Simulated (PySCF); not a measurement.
## Electronic structure of C₂H₈F₃NSi₂ (SMILES FC(F)(F)CN([SiH3])[SiH3]) in real space

Input file:

```
{"job": {"kind": "nmr", "xc": "PBE0", "basis": "pcSseg-1", "pop": false}, "charge": 0, "multiplicity": 1}
F     -1.870900    -1.426700     1.374900
C     -2.259500    -0.416700     0.625200
F     -3.504400    -0.549300     0.272200
F     -2.199800     0.786400     1.369100
C     -1.424500    -0.332500    -0.636700
N     -0.055000    -0.032100    -0.314300
Si     0.586500     1.625000    -0.472600
Si     0.963900    -1.411900     0.202100
H     -1.402100    -1.301900    -1.028900
H     -1.967500     0.415100    -1.257100
H      0.313800     2.541800     0.639500
H     -0.042700     2.117200    -1.660700
H      2.037500     1.660000    -0.542000
H      0.221500    -2.604900     0.329900
H      1.647500    -1.076200     1.410700
H      1.834500    -1.609100    -1.028800
```

Command:

```sh
OMP_NUM_THREADS=1 python probes_run.py task.json out
```

Geometry: GFN2-xTB, MD frame at 250 fs, 400 K.

Method: PySCF 2.14.0, PBE0/pcSseg-1, SCF density, gas phase, non-relativistic.

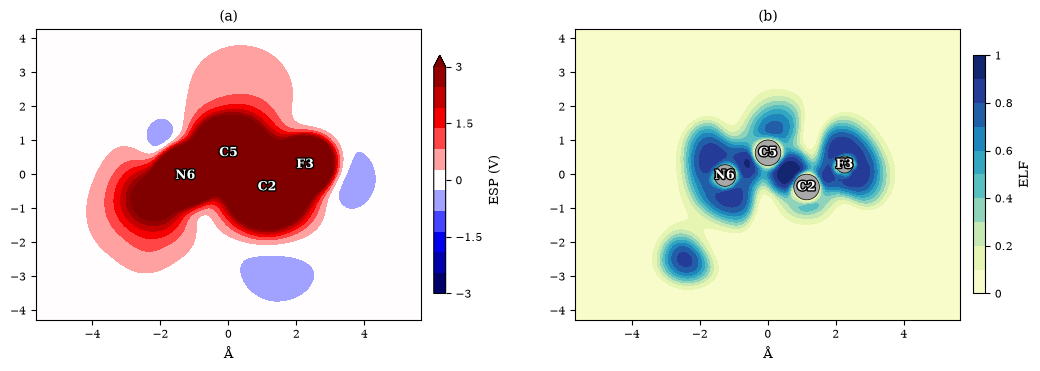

Figure 1. (a) electrostatic potential; (b) electron localisation function on the plane of atoms F3, C2 and C5. Grey discs cover the atomic cores in the ELF map.

What does the map show?

- The section cuts through C, F and N sites.
- C–F (1.30 Å): the ELF peaks at about 0.85 between the atoms, as expected for a shared but strongly polarised pair.
- C–N (1.44 Å): the ELF peaks at about 0.90 between the atoms, as expected for localised, covalent bonding.
- C–C (1.52 Å): the ELF peaks at about 1 between the atoms (a covalent bond).
- The ELF also peaks beside F3 and N6, away from the bonds: lone-pair regions.
- In this plane, outside the dense part of the molecule, the potential is most negative (−0.6 V) near N6.

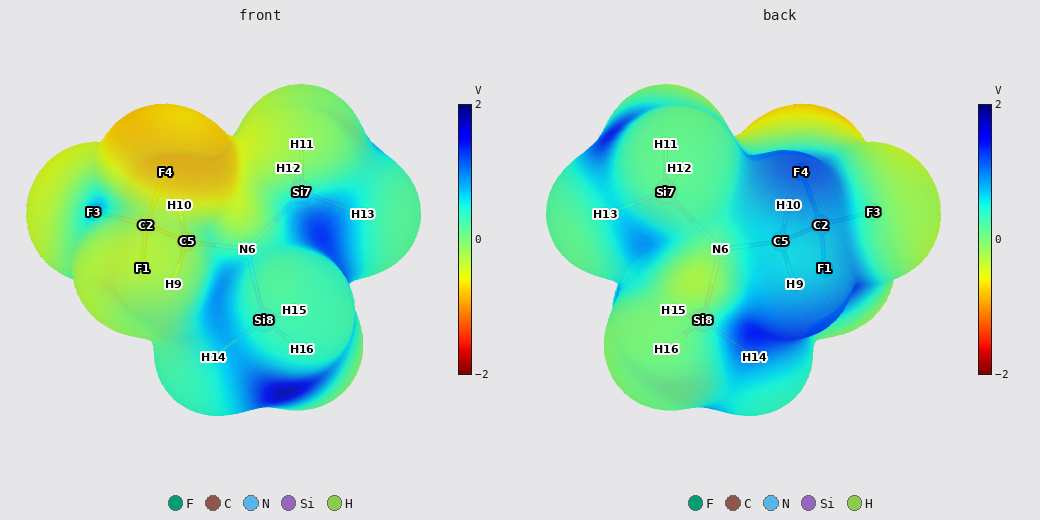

Figure 2. The molecular electrostatic potential painted on the density surface at 0.002 e/bohr³, seen from the front and from behind; the colour scale runs from red (negative) to blue (positive).

Describe the electrostatic potential map.

The most negative region (about −0.8 V, or −18 kcal/mol for a unit charge) lies over F4, the most positive (about +1.5 V, or +35 kcal/mol for a unit charge) over Si8.

What dipole moment does the calculation give?

Its dipole moment is 1.63 D.

The PBE0/pcSseg-1 NMR shielding run behind this (16 atoms in its input) needed 34 s of wall time on one thread of Arm Neoverse V1, with a peak memory of 0.85 GiB. The host was shared, so the time is rough.
